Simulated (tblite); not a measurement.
**Geometry relaxation, with input and output: C20H26O2S (part 1 of 2)**

System: C20H26O2S, SMILES CC(C)(C)Oc1ccc(Sc2ccc(OC(C)(C)C)cc2)cc1.
Method: GFN2-xTB geometry optimisation, gas phase (tblite 0.8.0).

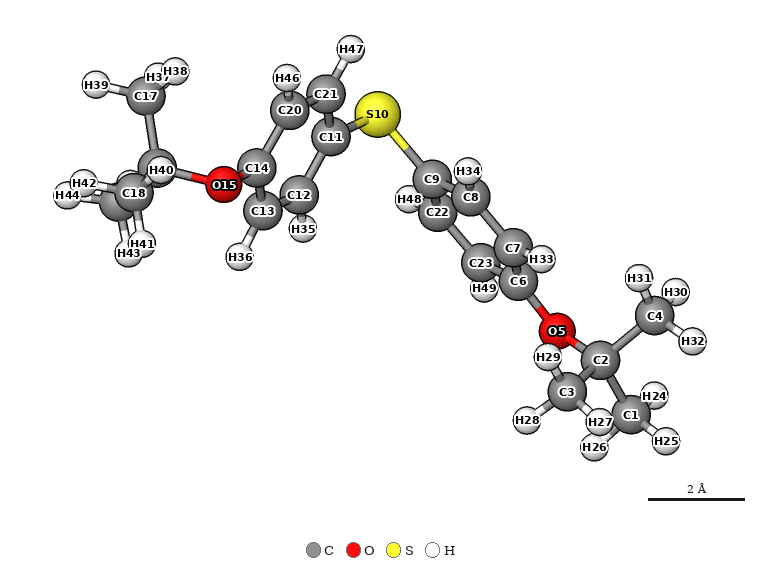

*The structure as given in the input (ball-and-stick view, seen at a tilt; atoms are numbered from 1 in the order of the input).*

Bond lengths as drawn: C–C 1.38 to 1.55 Å, C–H 1.08 to 1.10 Å, C–O 1.36 to 1.44 Å and C–S 1.78 to 1.79 Å.

Input file:
```
{"job": {"kind": "relax", "xc": "GFN2-xTB", "basis": "xTB"}, "charge": 0, "multiplicity": 1}
C      6.883800    -1.006300    -0.743100
C      5.591300    -0.576700    -0.004700
C      4.824700    -1.863900     0.331700
C      6.032500     0.199400     1.245300
O      4.914700     0.249200    -0.949300
C      3.712300     0.857200    -0.763500
C      2.913200     0.826600     0.369800
C      1.695600     1.516900     0.402600
C      1.257700     2.237800    -0.710400
S     -0.292500     3.129300    -0.694900
C     -1.454600     1.848000    -0.261600
C     -1.560200     0.670500    -1.010100
C     -2.483100    -0.312600    -0.645000
C     -3.322700    -0.109600     0.435000
O     -4.182300    -1.093400     0.827700
C     -5.516900    -1.062400     0.277000
C     -6.288600     0.204100     0.670000
C     -6.223000    -2.278400     0.901000
C     -5.523800    -1.244400    -1.251400
C     -3.202400     1.044200     1.213100
C     -2.285200     2.033300     0.853500
C      2.062400     2.286600    -1.845200
C      3.283100     1.600900    -1.860100
H      7.463200    -0.131800    -1.038400
H      7.512500    -1.650800    -0.126000
H      6.628800    -1.538500    -1.665800
H      5.445800    -2.571000     0.880300
H      4.466000    -2.346800    -0.584900
H      3.936400    -1.676200     0.942700
H      6.526300     1.134400     0.976300
H      5.199800     0.463600     1.897900
H      6.727600    -0.392500     1.859200
H      3.188800     0.279400     1.262800
H      1.089700     1.472900     1.308200
H     -0.915800     0.509200    -1.876200
H     -2.531200    -1.235300    -1.220600
H     -5.875700     1.095000     0.184200
H     -6.240800     0.369500     1.748700
H     -7.341400     0.129800     0.376500
H     -6.229500    -2.194300     1.996900
H     -5.693300    -3.206400     0.662700
H     -7.252300    -2.373300     0.563700
H     -4.920700    -2.115100    -1.551600
H     -6.539100    -1.383800    -1.635400
H     -5.103400    -0.373900    -1.763400
H     -3.826300     1.178400     2.089100
H     -2.208300     2.932400     1.453200
H      1.757900     2.853700    -2.719300
H      3.900400     1.637800    -2.760100
```

The first line tells a small driver script what to run in tblite; the rest is the geometry in Å.

Run on 1 CPU thread, shared host.

Launch command:
```bash
OMP_NUM_THREADS=1 python <driver script> task.json out
```

Output:
```
step      E/eV     max force
  0   -1835.72747    1.138
  1   -1835.81741    0.371
  2   -1835.84436    0.217
  3   -1835.85925    0.180
  4   -1835.86960    0.195
  5   -1835.87550    0.123
  6   -1835.87983    0.095
  7   -1835.88174    0.082
  8   -1835.88545    0.079
  9   -1835.88672    0.092
 10   -1835.88917    0.083
 11   -1835.89125    0.080
 12   -1835.89390    0.074
 13   -1835.89591    0.082
 14   -1835.89734    0.071
 15   -1835.89834    0.054
 16   -1835.89922    0.044
 17   -1835.90000    0.052
 18   -1835.90072    0.061
 19   -1835.90147    0.051
 20   -1835.90222    0.058
 21   -1835.90289    0.045
 22   -1835.90346    0.043
 23   -1835.90402    0.039
 24   -1835.90465    0.043
 25   -1835.90537    0.049
 26   -1835.90621    0.062
 27   -1835.90714    0.074
 28   -1835.90803    0.060
 29   -1835.90867    0.040
 30   -1835.90907    0.036
 31   -1835.90941    0.038
 32   -1835.90990    0.047
 33   -1835.91060    0.060
 34   -1835.91145    0.057
 35   -1835.91230    0.049
 36   -1835.91305    0.047
 37   -1835.91364    0.039
 38   -1835.91410    0.034
 39   -1835.91448    0.034
 40   -1835.91491    0.046
 41   -1835.91548    0.063
 42   -1835.91626    0.066
 43   -1835.91721    0.053
 44   -1835.91822    0.061
 45   -1835.91920    0.055
 46   -1835.92007    0.054
 47   -1835.92076    0.045
 48   -1835.92130    0.040
 49   -1835.92178    0.044
 50   -1835.92232    0.041
 51   -1835.92298    0.050
 52   -1835.92375    0.053
 53   -1835.92458    0.057
 54   -1835.92542    0.053
 55   -1835.92620    0.042
 56   -1835.92687    0.049
 57   -1835.92752    0.045
 58   -1835.92828    0.055
 59   -1835.92910    0.058
 60   -1835.92973    0.035
 61   -1835.93009    0.032
 62   -1835.93035    0.032
 63   -1835.93067    0.036
 64   -1835.93114    0.044
 65   -1835.93160    0.044
 66   -1835.93202    0.037
 67   -1835.93243    0.036
 68   -1835.93289    0.037
 69   -1835.93339    0.036
 70   -1835.93390    0.033
 71   -1835.93443    0.040
 72   -1835.93500    0.051
 73   -1835.93552    0.045
 74   -1835.93595    0.032
 75   -1835.93632    0.033
 76   -1835.93669    0.040
 77   -1835.93707    0.042
 78   -1835.93740    0.040
 79   -1835.93769    0.033
 80   -1835.93800    0.031
 81   -1835.93839    0.040
 82   -1835.93883    0.036
 83   -1835.93922    0.030
 84   -1835.93949    0.030
 85   -1835.93975    0.024
 86   -1835.94003    0.025
 87   -1835.94034    0.030
 88   -1835.94062    0.030
 89   -1835.94090    0.026
 90   -1835.94119    0.027
 91   -1835.94144    0.022
 92   -1835.94163    0.022
 93   -1835.94180    0.022
 94   -1835.94198    0.022
 95   -1835.94222    0.028
 96   -1835.94247    0.025
 97   -1835.94270    0.024
 98   -1835.94293    0.030
 99   -1835.94320    0.029
100   -1835.94351    0.027
101   -1835.94383    0.030
102   -1835.94411    0.028
103   -1835.94437    0.027
104   -1835.94463    0.023
105   -1835.94488    0.023
106   -1835.94511    0.024
107   -1835.94534    0.026
108   -1835.94557    0.028
109   -1835.94577    0.020
```

Trajectory as extended XYZ (Å, eV, eV/Å), 10 of the 24 frames kept, from step=0 to step=109:
```
49
Properties=species:S:1:pos:R:3:forces:R:3 step=0 energy=-1835.72747
C     6.8838   -1.0063   -0.7431   -0.0790   0.0530  -0.4010
C     5.5913   -0.5767   -0.0047    0.7570  -0.3820   0.1370
C     4.8247   -1.8639    0.3317   -0.6320  -0.0180   0.0760
C     6.0325    0.1994    1.2453   -0.0730   0.0300   0.5440
O     4.9147    0.2492   -0.9493   -0.0430  -0.0450  -0.0130
C     3.7123    0.8572   -0.7635    0.3360  -0.1180   0.0220
C     2.9132    0.8266    0.3698   -0.8030   0.2730   0.3730
C     1.6956    1.5169    0.4026    0.2130  -0.1150  -0.2090
C     1.2577    2.2378   -0.7104    0.2480  -0.3560   0.1320
S    -0.2925    3.1293   -0.6949    0.0470  -0.0100   0.0090
C    -1.4546    1.8480   -0.2616   -0.3980  -0.4980   0.3160
C    -1.5602    0.6705   -1.0101   -0.0460   0.0210   0.1870
C    -2.4831   -0.3126   -0.6450    0.6650   0.4070  -0.5970
C    -3.3227   -0.1096    0.4350    0.0990   0.2220   0.4290
O    -4.1823   -1.0934    0.8277   -0.7250  -0.2130  -0.1380
C    -5.5169   -1.0624    0.2770   -0.4810  -0.5380  -0.0520
C    -6.2886    0.2041    0.6700    0.0420   0.3950  -0.0500
C    -6.2230   -2.2784    0.9010    0.2130  -0.2780   0.5360
C    -5.5238   -1.2444   -1.2514    0.3170   0.0330  -0.3580
C    -3.2024    1.0442    1.2131    0.3920   0.5470  -0.4020
C    -2.2852    2.0333    0.8535   -0.0740  -0.5140  -0.1600
C     2.0624    2.2866   -1.8452    0.6740  -0.3990   0.0800
C     3.2831    1.6009   -1.8601   -0.7650   0.6310  -0.5580
H     7.4632   -0.1318   -1.0384   -0.0740  -0.0040   0.1190
H     7.5125   -1.6508   -0.1260   -0.2370   0.1430  -0.0420
H     6.6288   -1.5385   -1.6658   -0.0070   0.0510   0.2480
H     5.4458   -2.5710    0.8803    0.0780   0.1780  -0.1270
H     4.4660   -2.3468   -0.5849    0.2280   0.1500   0.1380
H     3.9364   -1.6762    0.9427    0.1810   0.0600  -0.0630
H     6.5263    1.1344    0.9763   -0.0190  -0.1680  -0.1450
H     5.1998    0.4636    1.8979   -0.0380  -0.0580  -0.1260
H     6.7276   -0.3925    1.8592   -0.2140   0.1070  -0.3920
H     3.1888    0.2794    1.2628    0.0070   0.0860  -0.1990
H     1.0897    1.4729    1.3082    0.1430   0.0410  -0.3370
H    -0.9158    0.5092   -1.8762   -0.1660   0.1040   0.3360
H    -2.5312   -1.2353   -1.2206   -0.0580   0.2740   0.1950
H    -5.8757    1.0950    0.1842    0.0170  -0.2000   0.0270
H    -6.2408    0.3695    1.7487   -0.0200  -0.1410  -0.1320
H    -7.3414    0.1298    0.3765    0.3130  -0.1170   0.0620
H    -6.2295   -2.1943    1.9969    0.0240   0.0720  -0.3400
H    -5.6933   -3.2064    0.6627   -0.0460   0.2730  -0.0580
H    -7.2523   -2.3733    0.5637    0.0960   0.1340  -0.0810
H    -4.9207   -2.1151   -1.5516   -0.2620   0.2450   0.2500
H    -6.5391   -1.3838   -1.6354    0.1960   0.0060   0.2750
H    -5.1034   -0.3739   -1.7634   -0.0180  -0.0310   0.1690
H    -3.8263    1.1784    2.0891    0.0900  -0.0570  -0.1710
H    -2.2083    2.9324    1.4532    0.0680  -0.1000  -0.1510
H     1.7579    2.8537   -2.7193    0.0040  -0.1180   0.2270
H     3.9004    1.6378   -2.7601   -0.1720  -0.0570   0.4160
49
Properties=species:S:1:pos:R:3:forces:R:3 step=3 energy=-1835.85925
C     6.8839   -1.0041   -0.7530   -0.0530   0.0470   0.0050
C     5.6113   -0.5888    0.0028   -0.1520   0.0890  -0.0130
C     4.8130   -1.8624    0.3348    0.0350   0.0920   0.0230
C     6.0292    0.2002    1.2566   -0.0760  -0.0490  -0.0630
O     4.9145    0.2454   -0.9461   -0.0430  -0.0160   0.0890
C     3.7131    0.8600   -0.7615    0.1200  -0.0770   0.0420
C     2.9014    0.8315    0.3712    0.0170  -0.0140  -0.0080
C     1.6951    1.5148    0.3968    0.0490  -0.0630  -0.0870
C     1.2643    2.2256   -0.7109   -0.1040  -0.0320  -0.0500
S    -0.2897    3.1211   -0.6927    0.0390  -0.1160   0.0320
C    -1.4600    1.8353   -0.2519    0.1670   0.0530   0.0390
C    -1.5567    0.6727   -1.0053   -0.0070  -0.0020   0.1160
C    -2.4733   -0.2997   -0.6520   -0.0680  -0.0070   0.0760
C    -3.3170   -0.1090    0.4418   -0.1300  -0.0500  -0.0220
O    -4.2048   -1.0947    0.8193    0.0200   0.0510  -0.0650
C    -5.5365   -1.0764    0.2721    0.0180   0.0880  -0.0230
C    -6.2860    0.2092    0.6674    0.0410  -0.0730  -0.0410
C    -6.2224   -2.2876    0.9124    0.0150   0.0440  -0.0380
C    -5.5182   -1.2418   -1.2577   -0.0190   0.0520   0.0830
C    -3.2001    1.0533    1.2018   -0.0180  -0.0500  -0.0890
C    -2.2821    2.0255    0.8512    0.0070  -0.1130  -0.0230
C     2.0713    2.2803   -1.8424    0.0060  -0.0630   0.0580
C     3.2729    1.6067   -1.8652    0.0360  -0.0500   0.0670
H     7.4606   -0.1290   -1.0338   -0.0080   0.0860   0.0130
H     7.5010   -1.6437   -0.1292   -0.0200  -0.0070   0.0170
H     6.6257   -1.5396   -1.6605   -0.0630  -0.0340  -0.0340
H     5.4474   -2.5614    0.8734    0.0420   0.0280  -0.0050
H     4.4752   -2.3408   -0.5825    0.0590   0.0600  -0.0320
H     3.9373   -1.6698    0.9448   -0.0210   0.1020   0.0410
H     6.5249    1.1255    0.9693   -0.0110  -0.0480  -0.0840
H     5.1922    0.4614    1.8947   -0.1070  -0.0310  -0.0300
H     6.7226   -0.3917    1.8458    0.0370  -0.0640  -0.0140
H     3.1881    0.2834    1.2552   -0.0110   0.0330  -0.0460
H     1.0941    1.4753    1.2927   -0.0760   0.0200  -0.0290
H    -0.9202    0.5159   -1.8621    0.0900   0.0660   0.0090
H    -2.5334   -1.2223   -1.2133   -0.0190   0.0960   0.0120
H    -5.8708    1.0896    0.1819    0.1020  -0.0560  -0.0530
H    -6.2411    0.3625    1.7439    0.0240  -0.0810  -0.0160
H    -7.3296    0.1249    0.3784   -0.0200  -0.0270  -0.0270
H    -6.2275   -2.1897    1.9922    0.0280   0.0500   0.0730
H    -5.6916   -3.1989    0.6591    0.0710  -0.0260  -0.0420
H    -7.2454   -2.3674    0.5615   -0.0590   0.0070  -0.0280
H    -4.9285   -2.1096   -1.5414    0.0090  -0.0430   0.0740
H    -6.5308   -1.3836   -1.6233   -0.0520   0.0000   0.0330
H    -5.1011   -0.3703   -1.7560    0.0550   0.0810   0.0920
H    -3.8199    1.1770    2.0778   -0.0050   0.0230  -0.0580
H    -2.2040    2.9246    1.4426    0.0720   0.0360  -0.0430
H     1.7578    2.8471   -2.7062   -0.0460  -0.0030   0.0370
H     3.8953    1.6363   -2.7463    0.0280  -0.0090   0.0350
49
Properties=species:S:1:pos:R:3:forces:R:3 step=5 energy=-1835.87550
C     6.8812   -1.0007   -0.7551   -0.0650   0.0200   0.0160
C     5.6085   -0.5877    0.0046   -0.0730   0.0560  -0.0510
C     4.8125   -1.8569    0.3371   -0.0250   0.0090   0.0080
C     6.0242    0.1978    1.2560   -0.0140  -0.0180   0.0040
O     4.9132    0.2429   -0.9403    0.0150   0.0340  -0.0530
C     3.7167    0.8584   -0.7584    0.0320  -0.0540   0.0170
C     2.9015    0.8315    0.3687   -0.0090  -0.0290   0.0540
C     1.6953    1.5107    0.3914   -0.0220  -0.0480   0.0000
C     1.2606    2.2191   -0.7146   -0.0140  -0.0660  -0.0020
S    -0.2864    3.1118   -0.6900    0.0190   0.0700  -0.0030
C    -1.4509    1.8337   -0.2468    0.0470  -0.0380   0.0600
C    -1.5544    0.6729   -0.9981    0.0450  -0.0360   0.0210
C    -2.4756   -0.2955   -0.6480    0.0190  -0.0300  -0.0270
C    -3.3222   -0.1118    0.4407   -0.0890   0.0710  -0.0480
O    -4.2104   -1.0924    0.8131    0.0620  -0.0750   0.0490
C    -5.5414   -1.0757    0.2694    0.1050   0.0180   0.0510
C    -6.2834    0.2061    0.6643   -0.0270   0.0320  -0.0060
C    -6.2226   -2.2879    0.9127    0.0320   0.0440  -0.0120
C    -5.5184   -1.2383   -1.2549   -0.0060  -0.0040  -0.0100
C    -3.2027    1.0518    1.1943    0.0080   0.0270   0.0220
C    -2.2793    2.0201    0.8507    0.0230  -0.0260  -0.0090
C     2.0725    2.2759   -1.8393    0.0090  -0.0520  -0.0200
C     3.2743    1.6029   -1.8599    0.0280   0.0170  -0.0330
H     7.4588   -0.1229   -1.0315   -0.0460   0.0200  -0.0040
H     7.4953   -1.6413   -0.1297    0.0070  -0.0080   0.0130
H     6.6207   -1.5419   -1.6610   -0.0320   0.0390   0.0090
H     5.4501   -2.5559    0.8706    0.0290   0.0100   0.0410
H     4.4817   -2.3347   -0.5837    0.0080   0.0580  -0.0010
H     3.9358   -1.6611    0.9483    0.0360   0.0480  -0.0120
H     6.5234    1.1192    0.9619   -0.0320  -0.0140  -0.0370
H     5.1828    0.4586    1.8919   -0.0100  -0.0350  -0.0460
H     6.7229   -0.3955    1.8404   -0.0250  -0.0260   0.0010
H     3.1872    0.2862    1.2510    0.0050  -0.0190   0.0580
H     1.0912    1.4773    1.2849   -0.0670  -0.0150   0.0090
H    -0.9165    0.5223   -1.8559    0.0650   0.0130   0.0150
H    -2.5353   -1.2128   -1.2109   -0.0190  -0.0220  -0.0690
H    -5.8624    1.0844    0.1776    0.0600  -0.0670  -0.0200
H    -6.2395    0.3550    1.7412    0.0330  -0.0480  -0.0080
H    -7.3268    0.1217    0.3772   -0.0500   0.0080  -0.0470
H    -6.2250   -2.1850    1.9953    0.0200   0.0120  -0.0400
H    -5.6867   -3.1977    0.6555    0.0130   0.0250   0.0010
H    -7.2456   -2.3651    0.5596   -0.0430  -0.0270   0.0050
H    -4.9305   -2.1104   -1.5333    0.0080   0.0050   0.0470
H    -6.5309   -1.3832   -1.6173   -0.0650   0.0280  -0.0270
H    -5.0968   -0.3639   -1.7477    0.0160   0.0120   0.0810
H    -3.8180    1.1783    2.0699   -0.0760   0.0420   0.0130
H    -2.1983    2.9226    1.4354    0.0340   0.0360   0.0170
H     1.7552    2.8443   -2.6990   -0.0180   0.0100  -0.0300
H     3.8959    1.6354   -2.7404    0.0510  -0.0070   0.0040
49
Properties=species:S:1:pos:R:3:forces:R:3 step=8 energy=-1835.88545
C     6.8770   -0.9989   -0.7541   -0.0080   0.0110  -0.0040
C     5.6057   -0.5856    0.0024   -0.0410   0.0310  -0.0170
C     4.8119   -1.8550    0.3379    0.0160   0.0400  -0.0070
C     6.0221    0.1964    1.2549   -0.0250  -0.0100  -0.0380
O     4.9144    0.2459   -0.9446   -0.0230   0.0020   0.0440
C     3.7158    0.8564   -0.7577    0.0090  -0.0160   0.0120
C     2.9010    0.8280    0.3721    0.0120  -0.0340  -0.0090
C     1.6923    1.5046    0.3916   -0.0020  -0.0350  -0.0180
C     1.2603    2.2116   -0.7166   -0.0270  -0.0070  -0.0110
S    -0.2838    3.1146   -0.6892    0.0220  -0.0710   0.0240
C    -1.4448    1.8295   -0.2412    0.0510   0.0200   0.0040
C    -1.5487    0.6696   -0.9952    0.0190   0.0020   0.0370
C    -2.4747   -0.2964   -0.6501   -0.0220  -0.0020   0.0110
C    -3.3263   -0.1069    0.4365    0.0160  -0.0260   0.0100
O    -4.2063   -1.0962    0.8149    0.0060   0.0630  -0.0470
C    -5.5379   -1.0765    0.2719   -0.0080   0.0200  -0.0110
C    -6.2843    0.2060    0.6632    0.0310  -0.0420  -0.0100
C    -6.2219   -2.2860    0.9115    0.0060   0.0020  -0.0060
C    -5.5197   -1.2380   -1.2537   -0.0020   0.0110   0.0450
C    -3.2041    1.0544    1.1952   -0.0260  -0.0210  -0.0190
C    -2.2765    2.0195    0.8525    0.0130  -0.0020   0.0140
C     2.0724    2.2709   -1.8418   -0.0190  -0.0170   0.0000
C     3.2764    1.6027   -1.8606    0.0060  -0.0290   0.0140
H     7.4525   -0.1206   -1.0312   -0.0220   0.0340  -0.0060
H     7.4928   -1.6396   -0.1298   -0.0020   0.0000   0.0070
H     6.6162   -1.5377   -1.6600   -0.0330   0.0080  -0.0230
H     5.4519   -2.5517    0.8733   -0.0020   0.0250   0.0120
H     4.4827   -2.3287   -0.5842   -0.0140   0.0080  -0.0080
H     3.9377   -1.6549    0.9487   -0.0070   0.0290   0.0100
H     6.5196    1.1168    0.9576   -0.0110   0.0110  -0.0110
H     5.1795    0.4550    1.8877   -0.0310  -0.0100  -0.0070
H     6.7192   -0.3986    1.8388   -0.0140  -0.0210   0.0020
H     3.1874    0.2847    1.2569   -0.0060   0.0030   0.0130
H     1.0845    1.4753    1.2835   -0.0410  -0.0260  -0.0040
H    -0.9091    0.5240   -1.8522    0.0690  -0.0100   0.0080
H    -2.5378   -1.2127   -1.2173   -0.0160   0.0240  -0.0230
H    -5.8550    1.0783    0.1746    0.0320  -0.0220  -0.0080
H    -6.2367    0.3499    1.7402   -0.0010  -0.0080  -0.0030
H    -7.3285    0.1222    0.3725    0.0240   0.0120  -0.0210
H    -6.2225   -2.1830    1.9920    0.0090   0.0090   0.0340
H    -5.6849   -3.1940    0.6551    0.0250  -0.0200  -0.0090
H    -7.2462   -2.3666    0.5607   -0.0140  -0.0070  -0.0010
H    -4.9305   -2.1097   -1.5278    0.0010  -0.0110   0.0050
H    -6.5341   -1.3794   -1.6176    0.0060   0.0290   0.0020
H    -5.0944   -0.3618   -1.7387    0.0160   0.0140   0.0340
H    -3.8250    1.1832    2.0686   -0.0320   0.0320  -0.0300
H    -2.1938    2.9239    1.4352    0.0280   0.0160   0.0140
H     1.7539    2.8433   -2.6994   -0.0070  -0.0090  -0.0160
H     3.9018    1.6346   -2.7387    0.0390  -0.0020   0.0110
```

The GFN2-xTB geometry optimisation behind this (49 atoms in its input) took 2.9 s of wall time on one thread of Arm Neoverse V2, with a peak memory of 0.18 GiB. The machine was shared, so the time is rough.
